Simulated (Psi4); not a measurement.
Property calculation, with input and output: CdH$_{2}$O$_{2}$

The run: property calculation of CdH$_{2}$O$_{2}$, SMILES [OH][Cd][OH]. Method and program: PBE0/def2-TZVPP, RKS, dispersion D4, core potentials def2 (Psi4 1.11).

The geometry was optimised with PBE0/def2-TZVP.

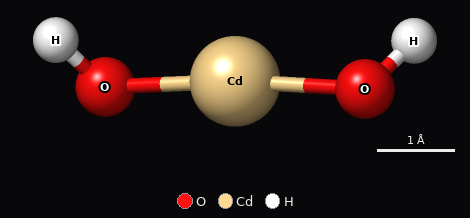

Fig. 1: The structure (ball-and-stick view, seen at a tilt). Sticks mark near contacts.

**Summary**

```json
{"quantity": "outcome", "value": "converged"}
{"quantity": "total energy", "value": "−319.325528 hartree"}
{"quantity": "dispersion energy", "value": "−0.001878 hartree"}
{"quantity": "basis functions", "value": "146"}
{"quantity": "HOMO", "value": "−8.12 eV"}
{"quantity": "LUMO", "value": "−1.41 eV"}
{"quantity": "dipole moment", "value": "1.93 D"}
{"quantity": "hardware", "value": "2 threads of AMD EPYC (Zen 3), 192 GiB of memory available, shared host"}
{"quantity": "wall time", "value": "14 s (CPU time 37 s)"}
{"quantity": "peak memory", "value": "1.1 GiB"}
```

**Input (job.inp)**
```
memory 3300 MB

molecule {
  0 1
  O     -3.28240704    -0.92076339    -1.07506897
  Cd     0.25997907    -1.35529835    -0.10160301
  O      3.87441477    -1.79425149     0.55307370
  H     -4.40287668    -1.93704676    -0.07405270
  H      4.48193715    -0.67257809     1.84269462
  units au
  symmetry c1
}

set {
  scf_type             df
  dft_radial_points    99
  dft_spherical_points 590
}

result, w = energy("pbe0-d4/def2-TZVPP", return_wfn=True)
oeprop(w, "DIPOLE", "MULLIKEN_CHARGES", "LOWDIN_CHARGES", "WIBERG_LOWDIN_INDICES", title="PBE0-D4")
```

Launch command:
```bash
psi4 job.inp job.out -n 2
```

**What the program printed**
```
Psi4 1.11 release

   => Loading Basis Set <=

    Name: DEF2-TZVPP
    Role: ORBITAL
    Keyword: BASIS

    !!!  WARNING: ECP capability is in beta. Please check occupations closely.  !!!

   => PBE0-D4(BJ,EEQ)ATM: Empirical Dispersion <=

        a1 =       0.400856
        a2 =       5.029288
       alp =      16.000000
        s6 =       1.000000
        s8 =       1.200655
        s9 =       1.000000
        ga =       3.000000
        gc =       2.000000
        wf =       6.000000

         ---------------------------------------------------------
                                   SCF
                              RKS Reference
                        2 Threads,   3147 MiB Core
         ---------------------------------------------------------

  ==> Geometry <==

    Molecular point group: c1
    Full point group: C1

    Geometry (in Bohr), charge = 0, multiplicity = 1:

       Center              X                  Y                   Z               Mass
    ------------   -----------------  -----------------  -----------------  -----------------
         O           -3.547173378367     0.434324738994    -0.952427805490    15.994914619570
         CD          -0.004787268367    -0.000210221006     0.021038154510   113.903365090000
         O            3.609648431633    -0.439163361006     0.675714864510    15.994914619570
         H           -4.667643018367    -0.581958631006     0.048588464510     1.007825032230
         H            4.217170811633     0.682510038994     1.965335784510     1.007825032230

  Running in c1 symmetry.

  Rotational constants: A =     11.23410  B =      0.12558  C =      0.12549 [cm^-1]
  Rotational constants: A = 336789.73880  B =   3764.82836  C =   3762.18822 [MHz]
  Nuclear repulsion =  114.530831163450969

  Charge       = 0
  Multiplicity = 1
  Electrons    = 38
  Nalpha       = 19
  Nbeta        = 19

  ==> Algorithm <==

  SCF Algorithm Type is DF.
  DIIS enabled.
  MOM disabled.
  Fractional occupation disabled.
  Guess Type is SAD.
  Energy threshold   = 1.00e-06
  Density threshold  = 1.00e-06
  Integral threshold = 1.00e-12

  ==> Primary Basis <==

  Basis Set: DEF2-TZVPP
    Blend: DEF2-TZVPP
    Number of shells: 50
    Number of basis functions: 146
    Number of Cartesian functions: 173
    Spherical Harmonics?: true
    Max angular momentum: 4

  Core potential: DEF2-TZVPP
    Number of shells: 4
    Number of ECP primitives: 14
    Number of ECP core electrons: 28
    Max angular momentum: 3

  ==> DFT Potential <==

   => LibXC <=

    Version 7.1.2

   => Composite Functional: PBE0-D4BJEEQATM <=

    PBE0-d4bjeeqatm Hyb-GGA Exchange-Correlation Functional

    Deriv               =              1
    GGA                 =           TRUE
    Meta                =          FALSE

    Exchange Hybrid     =           TRUE
    MP2 Hybrid          =          FALSE

   => Exchange Functionals <=

    0.7500   Perdew, Burke & Ernzerhof

   => Exact (HF) Exchange <=

    0.2500               HF

   => Correlation Functionals <=

    1.0000   Perdew, Burke & Ernzerhof

   => LibXC Density Thresholds  <==

    XC_HYB_GGA_XC_PBEH:  1.00E-15

   => Molecular Quadrature <=

    Radial Scheme          =       TREUTLER
    Pruning Scheme         =           NONE
    Nuclear Scheme         =       TREUTLER

    Blocking Scheme        =         OCTREE
    BS radius alpha        =              1
    Pruning alpha          =              1
    Radial Points          =             99
    Spherical Points       =            590
    Total Points           =         279911
    Total Blocks           =           2088
    Max Points             =            256
    Max Functions          =            142
    Weights Tolerance      =       1.00E-15

   => Loading Basis Set <=

    Name: (DEF2-TZVPP AUX)
    Role: JKFIT
    Keyword: DF_BASIS_SCF

  ==> Integral Setup <==

  DFHelper Memory: AOs need 0.073 GiB; user supplied 1.533 GiB.
  SCF_SUBTYPE=INCORE selected. In-core MEM_DF algorithm will be used.
  Using in-core AOs.

  ==> MemDFJK: Density-Fitted J/K Matrices <==

    J tasked:                   Yes
    K tasked:                   Yes
    wK tasked:                   No
    Memory [MiB]:              1570
    Algorithm:                 Core
    Schwarz Cutoff:           1E-12
    Mask sparsity (%):       7.3654
    Fitting Condition:        1E-10

   => Auxiliary Basis Set <=

  Basis Set: (DEF2-TZVPP AUX)
    Blend: DEF2-UNIVERSAL-JKFIT
    Number of shells: 111
    Number of basis functions: 445
    Number of Cartesian functions: 610
    Spherical Harmonics?: true
    Max angular momentum: 6

  Cached 100.0% of DFT collocation blocks in 0.772 [GiB].

  Minimum eigenvalue in the overlap matrix is 2.6149689915E-03.
  Reciprocal condition number of the overlap matrix is 5.0279805241E-04.
    Using symmetric orthogonalization.

  ==> Pre-Iterations <==

  SCF Guess: Superposition of Atomic Densities via on-the-fly atomic UHF (no occupation information).

   -------------------------
    Irrep   Nso     Nmo
   -------------------------
     A        146     146
   -------------------------
    Total     146     146
   -------------------------

  ==> Iterations <==

                           Total Energy        Delta E     RMS |[F,P]|

   @DF-RKS iter SAD:  -318.04519725997164   -3.18045e+02   0.00000e+00
   @DF-RKS iter   1:  -318.80774660246453   -7.62549e-01   7.94415e-03 DIIS/ADIIS
   @DF-RKS iter   2:  -316.38502187847223    2.42272e+00   1.66517e-02 DIIS/ADIIS
   @DF-RKS iter   3:  -319.31535322249118   -2.93033e+00   1.14973e-03 DIIS/ADIIS
   @DF-RKS iter   4:  -319.32154710043324   -6.19388e-03   8.33890e-04 DIIS/ADIIS
   @DF-RKS iter   5:  -319.32537272493755   -3.82562e-03   1.44243e-04 DIIS/ADIIS
   @DF-RKS iter   6:  -319.32551463258153   -1.41908e-04   4.16474e-05 DIIS
   @DF-RKS iter   7:  -319.32552670372417   -1.20711e-05   1.26024e-05 DIIS
   @DF-RKS iter   8:  -319.32552752540403   -8.21680e-07   6.14215e-06 DIIS
   @DF-RKS iter   9:  -319.32552778261993   -2.57216e-07   2.38831e-06 DIIS
   @DF-RKS iter  10:  -319.32552782670575   -4.40858e-08   2.06098e-07 DIIS
  Energy and wave function converged.

  ==> Post-Iterations <==

   Electrons on quadrature grid:
      Ntotal   =   37.9999997338 ; deviation = -2.662e-07

    Orbital Energies [Eh]
    ---------------------

    Doubly Occupied:

       1A    -19.181021     2A    -19.180999     3A     -4.227295
       4A     -2.732435     5A     -2.732377     6A     -2.726968
       7A     -0.978698     8A     -0.967401     9A     -0.585039
      10A     -0.564660    11A     -0.560173    12A     -0.557867
      13A     -0.557853    14A     -0.447834    15A     -0.431832
      16A     -0.335100    17A     -0.321096    18A     -0.298632
      19A     -0.298234

    Virtual:

      20A     -0.051754    21A     -0.000027    22A      0.002200
      23A      0.049942    24A      0.103838    25A      0.158715
      26A      0.161355    27A      0.227028    28A      0.231104
      29A      0.399132    30A      0.414156    31A      0.427492
      32A      0.439572    33A      0.456517    34A      0.458249
      35A      0.472488    36A      0.532864    37A      0.537089
      38A      0.571942    39A      0.578119    40A      0.584126
      41A      0.649816    42A      0.662420    43A      0.758113
      44A      0.786513    45A      0.800955    46A      0.902493
      47A      0.943155    48A      0.944346    49A      1.217852
      50A      1.242986    51A      1.348607    52A      1.419385
      53A      1.424393    54A      1.620012    55A      1.635446
      56A      1.635784    57A      1.649690    58A      1.722259
      59A      1.735667    60A      1.780147    61A      1.816959
      62A      1.818825    63A      1.872425    64A      1.883106
      65A      1.906384    66A      1.910983    67A      1.943248
      68A      1.966876    69A      2.041369    70A      2.142033
      71A      2.277196    72A      2.389965    73A      2.395154
      74A      2.400429    75A      2.440417    76A      2.494353
      77A      2.499093    78A      2.636430    79A      2.642838
      80A      2.651454    81A      2.812584    82A      2.843995
      83A      3.089084    84A      3.205258    85A      3.263255
      86A      3.266377    87A      3.362249    88A      3.367606
      89A      3.377034    90A      3.429160    91A      3.593371
      92A      3.609100    93A      3.714145    94A      3.716691
      95A      4.027101    96A      4.027742    97A      4.058672
      98A      4.070489    99A      4.240300   100A      4.240841
     101A      4.841960   102A      4.853330   103A      5.092417
     104A      5.099113   105A      5.140969   106A      5.215372
     107A      5.228710   108A      5.234064   109A      5.234201
     110A      5.272397   111A      5.329911   112A      5.354835
     113A      5.427768   114A      5.464249   115A      5.530292
     116A      5.555618   117A      5.842912   118A      6.105647
     119A      6.106454   120A      6.127489   121A      6.127489
     122A      6.131296   123A      6.131639   124A      6.131646
     125A      6.134562   126A      6.170807   127A      6.416898
     128A      6.420429   129A      6.469656   130A      6.472171
     131A      6.512157   132A      6.513986   133A      6.644872
     134A      6.676262   135A      6.687252   136A      6.687723
     137A      6.930295   138A      6.934612   139A      7.185942
     140A      7.191329   141A      7.362766   142A      7.381196
     143A     35.839975   144A     43.461754   145A     43.574279
     146A    115.100124

    Final Occupation by Irrep:
              A
    DOCC [    19 ]
    NA   [    19 ]
    NB   [    19 ]

  @DF-RKS Final Energy:  -319.32552782670575

   => Energetics <=

    Nuclear Repulsion Energy =            114.5308311634509693
    One-Electron Energy =                -734.4538056155936374
    Two-Electron Energy =                 325.9229306440509504
    DFT Exchange-Correlation Energy =     -25.3236059814436132
    Empirical Dispersion Energy =          -0.0018780371704746
    VV10 Nonlocal Energy =                  0.0000000000000000
    Total Energy =                       -319.3255278267057520

Computation Completed

Properties will be evaluated at   0.000000,   0.000000,   0.000000 [a0]

Properties computed using the SCF density matrix

 Multipole Moments:

 ------------------------------------------------------------------------------------
     Multipole            Electronic (a.u.)      Nuclear  (a.u.)        Total (a.u.)
 ------------------------------------------------------------------------------------

 L = 1.  Multiply by 2.5417464519 to convert [e a0] to [Debye]
 Dipole X            :         -0.1202039           -0.0464171           -0.1666210
 Dipole Y            :         -0.0273402            0.0576380            0.0302978
 Dipole Z            :          0.5207243            0.2209838            0.7417081
 Magnitude           :                                                    0.7607966

 ------------------------------------------------------------------------------------

	total time  =         12 seconds =       0.20 minutes

Properties will be evaluated at   0.000000,   0.000000,   0.000000 [a0]

Properties computed using the PBE0-D4 density matrix

 Multipole Moments:

 ------------------------------------------------------------------------------------
     Multipole            Electronic (a.u.)      Nuclear  (a.u.)        Total (a.u.)
 ------------------------------------------------------------------------------------

 L = 1.  Multiply by 2.5417464519 to convert [e a0] to [Debye]
 Dipole X            :         -0.1202039           -0.0464171           -0.1666210
 Dipole Y            :         -0.0273402            0.0576380            0.0302978
 Dipole Z            :          0.5207243            0.2209838            0.7417081
 Magnitude           :                                                    0.7607966

 ------------------------------------------------------------------------------------
  Mulliken Charges: (a.u.)
   Center  Symbol    Alpha    Beta     Spin     Total
       1     O     4.30984  4.30984  0.00000 -0.61967
       2    CD     9.57536  9.57536  0.00000  0.84928
       3     O     4.30983  4.30983  0.00000 -0.61966
       4     H     0.40248  0.40248  0.00000  0.19505
       5     H     0.40250  0.40250  0.00000  0.19501

   Total alpha = 19.00000, Total beta = 19.00000, Total charge =  0.00000

  Lowdin Charges: (a.u.)
   Center  Symbol    Alpha    Beta     Spin     Total
       1     O     4.09605  4.09605  0.00000 -0.19211
       2    CD     9.60105  9.60105  0.00000  0.79789
       3     O     4.09607  4.09607  0.00000 -0.19215
       4     H     0.60340  0.60340  0.00000 -0.20681
       5     H     0.60341  0.60341  0.00000 -0.20683

  Total alpha = 19.00000, Total beta = 19.00000, Total charge =  0.00000

  Wiberg Bond Indices using Orthogonal Lowdin Orbitals:

  Irrep: 1 Size: 5 x 5

                 1                   2                   3                   4                   5

    1     0.00000000000000     1.01947025476489     0.04777257274176     1.60717368929190     0.00707615546022
    2     1.01947025476489     0.00000000000000     1.01931097283594     0.11056050136354     0.11060464968523
    3     0.04777257274176     1.01931097283594     0.00000000000000     0.00707487925672     1.60718968307650
    4     1.60717368929190     0.11056050136354     0.00707487925672     0.00000000000000     0.00091718932040
    5     0.00707615546022     0.11060464968523     1.60718968307650     0.00091718932040     0.00000000000000

  Atomic Valences:

 #  #
 Irrep: 1
      1:    2.681492672258782
      2:    2.259946378649603
      3:    2.681348107910927
      4:    1.725726259232572
      5:    1.725787677542355

    Psi4 run time: 0:00:11.54
```

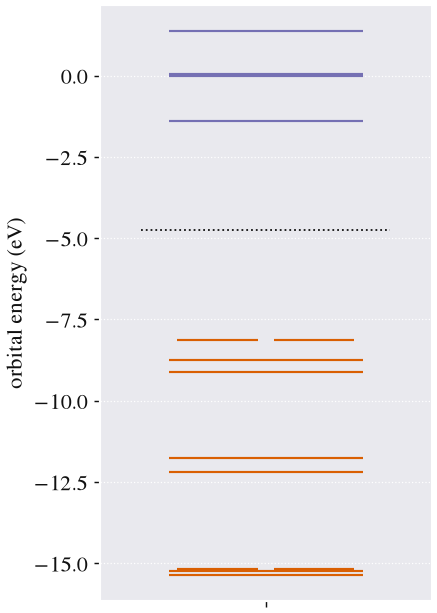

Fig. 2: Orbital energies near the frontier; the dotted line parts filled from empty levels, and levels within 0.02 eV of each other stand side by side. Highest filled −8.12 eV, lowest empty −1.41 eV, 6.71 eV apart.
